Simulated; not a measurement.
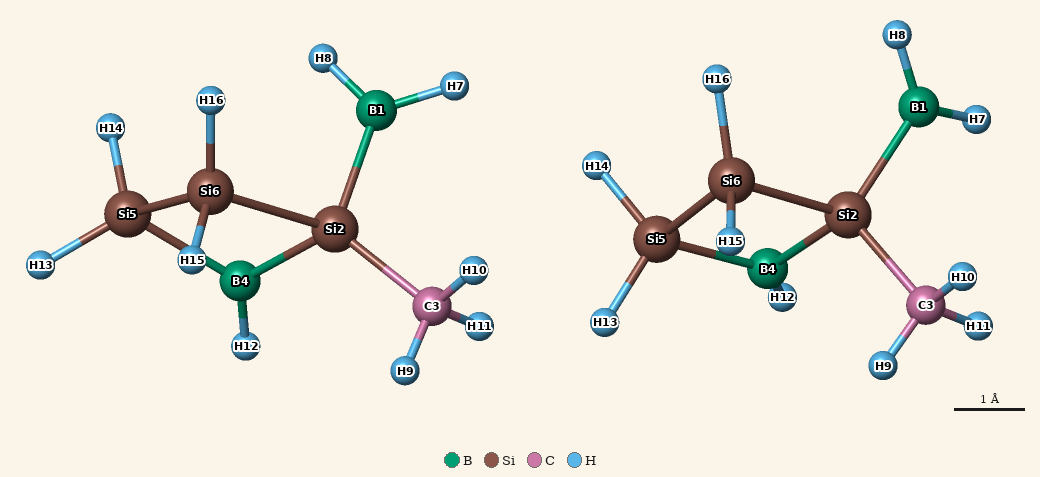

Two geometries of CH10B2Si3, drawn at one scale. One is the start of a relaxation, the other its converged end. Style: ball-and-stick. Shown at a tilt.

The calculation used an electronic-structure code, RKS B3LYP/STO-3G. Set-up: no spin polarisation; force threshold 0.015 eV/Å; at most 40 steps.

Which one is relaxed?

The left one is the relaxed one. The run was meant to prepare an end point of a later path (torsion) calculation, from a guessed geometry; whether the relaxed structure still is that end point isn't judged here. The energy falls by 1.158 eV in 17 accepted moves (20 points after the start). The largest force component goes from 2.9 to 0.0082 eV/Å. The line search rejected the trial steps at points 5, 13, 15 of the run, counted from 0. The atom that moves furthest after the best rigid fit is H8 (1.22 Å). By element the largest moves are H 1.22 Å, Si 0.43 Å, C 0.39 Å, B 0.36 Å. Near-neighbour distances that change, for instance: Si2–Si6 2.205 → 2.293 Å, Si5–Si6 2.184 → 2.267 Å, Si2–B4 2.043 → 1.977 Å, Si5–H14 1.512 → 1.449 Å. Among the angles between lasting bonds that change: Si2–B4–Si5 87.2° → 100.0°, H15–Si6–H16 120.1° → 107.6°, B4–Si5–Si6 97.9° → 85.5°. Among other motions, torsion angles change about B4–Si5 by about 30°, Si2–Si6 by about 25°. The run took 100 s on 1 thread of Arm Neoverse V1, with other jobs on the host, peak memory 0.14 GiB.

Limits of the set-up: STO-3G is a minimal basis, so the numbers are rough.
